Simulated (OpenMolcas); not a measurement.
**Run report: Cm⁴⁺ complex, multiconfigurational calculation (part 2 of 2)**

Continued. System: Cm⁴⁺ with 6 ligands (Cl; octahedron, 2.552 Å), embedded in Cs2ZrCl6 by model potentials and point charges, whose field is part of the energies. Method: state-averaged CASSCF, active space 6 electrons in the shell 5f, basis ANO-RCC-VDZP on the metal and ANO-RCC-VDZP on the ligands, DKH2 scalar Hamiltonian, spin-orbit coupling by RASSI with atomic mean-field integrals (OpenMolcas).

### Log (extracts), continued
```
--- RASSI ---
SPIN-FREE ENERGIES:
  (Shifted by EMIN (a.u.) =     -33957.0954104049)

 SF State       Relative EMIN(au)   Rel lowest level(eV)    D:o, cm**(-1)

     1             0.0000000000        0.0000000000              0.0000
     2             0.0000000000        0.0000000000              0.0000
     3             0.0000000000        0.0000000000              0.0000
     4             0.0107626381        0.2928663033           2362.1260
     5             0.0107626381        0.2928663033           2362.1260
     6             0.0107626381        0.2928663033           2362.1260
     7             0.0138936905        0.3780665777           3049.3126
     8             0.0896863617        2.4404902281          19683.8812
     9             0.0896863617        2.4404902281          19683.8812
    10             0.0896863617        2.4404902281          19683.8812
    11             0.0932789429        2.5382493440          20472.3616
    12             0.0932789429        2.5382493440          20472.3616
    13             0.0963820428        2.6226889938          21153.4133
    14             0.0963820428        2.6226889938          21153.4133
    15             0.0963820428        2.6226889938          21153.4133
    16             0.0978450941        2.6625006489          21474.5160
    17             0.0978450941        2.6625006489          21474.5160
    18             0.0986278276        2.6837999125          21646.3061
    19             0.0986278276        2.6837999125          21646.3061
    20             0.0986278276        2.6837999125          21646.3061
    21             0.1020231309        2.7761908214          22391.4890
    22             0.1020231309        2.7761908214          22391.4890
    23             0.1020231309        2.7761908214          22391.4890
    24             0.1054954146        2.8706764745          23153.5672
    25             0.1055943222        2.8733678854          23175.2749
    26             0.1055943222        2.8733678854          23175.2749
    27             0.1055943222        2.8733678854          23175.2749
    28             0.1059623028        2.8833811489          23256.0373
    29             0.1059623028        2.8833811489          23256.0373
    30             0.1109707623        3.0196682741          24355.2671
    31             0.1109707623        3.0196682741          24355.2671
    32             0.1110869148        3.0228289450          24380.7597
    33             0.1110869148        3.0228289450          24380.7597
    34             0.1110869148        3.0228289450          24380.7597
    35             0.1114338197        3.0322687099          24456.8965
    36             0.1139812703        3.1015883699          25015.9973
    37             0.1139812703        3.1015883699          25015.9973
    38             0.1139812703        3.1015883699          25015.9973
    39             0.1171972433        3.1890994554          25721.8218
    40             0.1171972433        3.1890994554          25721.8218
Eigenvalues of complex Hamiltonian:
   -----------------------------------
  (Shifted by EMIN (a.u.) =     -33957.0954104049)

 SO State       Relative EMIN(au)   Rel lowest level(eV)    D:o, cm**(-1)

     1            -0.0641086525        0.0000000000              0.0000
     2            -0.0528201423        0.3071760103           2477.5416
     3            -0.0528201423        0.3071760107           2477.5416
     4            -0.0528201424        0.3071760091           2477.5416
     5            -0.0399844468        0.6564530780           5294.6511
     6            -0.0399844468        0.6564530772           5294.6511
     7            -0.0371342199        0.7340117035           5920.2036
     8            -0.0371342199        0.7340117026           5920.2036
     9            -0.0371342199        0.7340117028           5920.2036
    10            -0.0257734794        1.0431532022           8413.5980
    11            -0.0257734794        1.0431532024           8413.5980
    12            -0.0257734794        1.0431532013           8413.5980
    13            -0.0249558090        1.0654031469           8593.0559
    14            -0.0249409420        1.0658076991           8596.3188
    15            -0.0249409420        1.0658076992           8596.3188
    16            -0.0249409420        1.0658076992           8596.3188
    17            -0.0166856162        1.2904465559          10408.1534
    18            -0.0166856162        1.2904465566          10408.1534
    19            -0.0166856162        1.2904465557          10408.1534
    20            -0.0126694820        1.3997311357          11289.5930
    21            -0.0126694820        1.3997311354          11289.5930
    22            -0.0126694820        1.3997311357          11289.5930
    23            -0.0125743112        1.4023208641          11310.4805
    24            -0.0121908724        1.4127547673          11394.6356
    25            -0.0121908724        1.4127547672          11394.6356
    26            -0.0062761637        1.5737021906          12692.7642
    27            -0.0062761637        1.5737021905          12692.7642
    28            -0.0062761636        1.5737021911          12692.7642
    29            -0.0055263206        1.5941064595          12857.3357
    30            -0.0055263206        1.5941064592          12857.3357
    31            -0.0055263206        1.5941064590          12857.3357
    32            -0.0047414259        1.6154645328          13029.6002
    33            -0.0047414259        1.6154645330          13029.6002
    34            -0.0002488315        1.7377142546          14015.6107
    35            -0.0002488315        1.7377142545          14015.6107
    36            -0.0002488315        1.7377142551          14015.6107
    37             0.0024654455        1.8115734947          14611.3256
    38             0.0030921557        1.8286271474          14748.8726
    39             0.0030921558        1.8286271499          14748.8726
    40             0.0030921558        1.8286271502          14748.8726
    41             0.0034536015        1.8384625891          14828.2008
Weights of the five most important spin-orbit-free states for each spin-orbit state.

 SO State  Total energy (au)           Spin-free states, spin, and weights
 -------------------------------------------------------------------------------------------------------
    1        -0.064109       1 3.0  0.1044    2 3.0  0.1044    3 3.0  0.1044    8 2.0  0.0666    9 2.0  0.0666
    2        -0.052820       3 3.0  0.1980    1 3.0  0.1922    9 2.0  0.1056    5 3.0  0.0822    4 3.0  0.0775
    3        -0.052820       3 3.0  0.1981    2 3.0  0.1922   10 2.0  0.1053    6 3.0  0.0802    4 3.0  0.0772
    4        -0.052820       1 3.0  0.1981    2 3.0  0.1980    8 2.0  0.1054   11 2.0  0.0894    6 3.0  0.0795
    5        -0.039984       3 3.0  0.2486    2 3.0  0.1990    1 3.0  0.1911    5 3.0  0.0840    4 3.0  0.0604
    6        -0.039984       1 3.0  0.2347    2 3.0  0.2268    3 3.0  0.1772    6 3.0  0.0809    4 3.0  0.0668
    7        -0.037134       3 3.0  0.3603    6 3.0  0.1315    7 3.0  0.0978    4 3.0  0.0907    5 3.0  0.0560
    8        -0.037134       1 3.0  0.3609    6 3.0  0.1357    7 3.0  0.0978    5 3.0  0.0953    4 3.0  0.0471
    9        -0.037134       2 3.0  0.3600    4 3.0  0.1403    5 3.0  0.1269    7 3.0  0.0978    3 3.0  0.0463
   10        -0.025773       3 3.0  0.2433    1 3.0  0.2382    7 3.0  0.1285    4 3.0  0.1025    5 3.0  0.0986
   11        -0.025773       3 3.0  0.2433    2 3.0  0.2382    7 3.0  0.1285    6 3.0  0.1047    5 3.0  0.0667
   12        -0.025773       1 3.0  0.2433    2 3.0  0.2433    7 3.0  0.1285    6 3.0  0.0964    4 3.0  0.0689
```

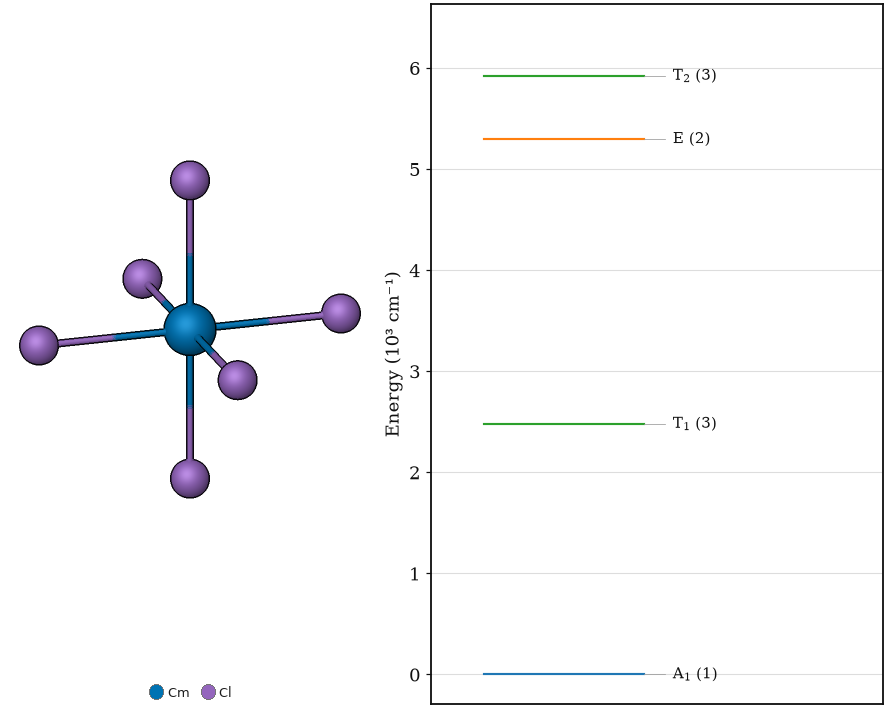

**Figure 2.** Cm⁴⁺ (5f⁶) as a dopant in Cs₂ZrCl₆, a cluster with its 6 nearest Cl⁻ at 2.552 Å (octahedron) embedded in model potentials and point charges; the geometry was set, not optimised, and its levels. Labels give the representation in O, Td, D4 or D3 as the site allows (double group for half-integer spin) where it could be assigned and, in brackets, the degeneracy; spin-free states, where drawn, share the zero of the spin-orbit levels. The ground level is A₁, non-degenerate, 57 % from states of spin multiplicity 7 (of the 140 states of multiplicity 5, 88 enter the spin-orbit step). The next level lies at 2,480 cm⁻¹ (T₁). The active orbitals hold 96 to 100 % metal character (Löwdin), and the Mulliken charge of the metal is +1.74.

### Key numbers

```
                                 quantity                                                                 value
                                  outcome                                                             converged
      energy of the lowest spin-free term                                                  −33957.09541 hartree
    energy of the lowest spin-orbit level                                                  −33957.15952 hartree
largest spread among components of a term                                                              0.0 cm⁻¹
                                 hardware  1 thread of Arm Neoverse V1, 24 GiB of memory available, shared host
                                wall time                                                               3.3 min
                              peak memory                                                                 1 GiB
```

### Notes

Without dynamic correlation the splittings between terms come out too large, often by 20 to 50 %. Limits: high states of lower spin cut, order of 5f levels may be wrong; covalent bonds, ligand orbitals missing from the active space; the geometry is set by hand, with no relaxation; spin-free states above about 39,000 cm⁻¹ are left out of the spin-orbit step.
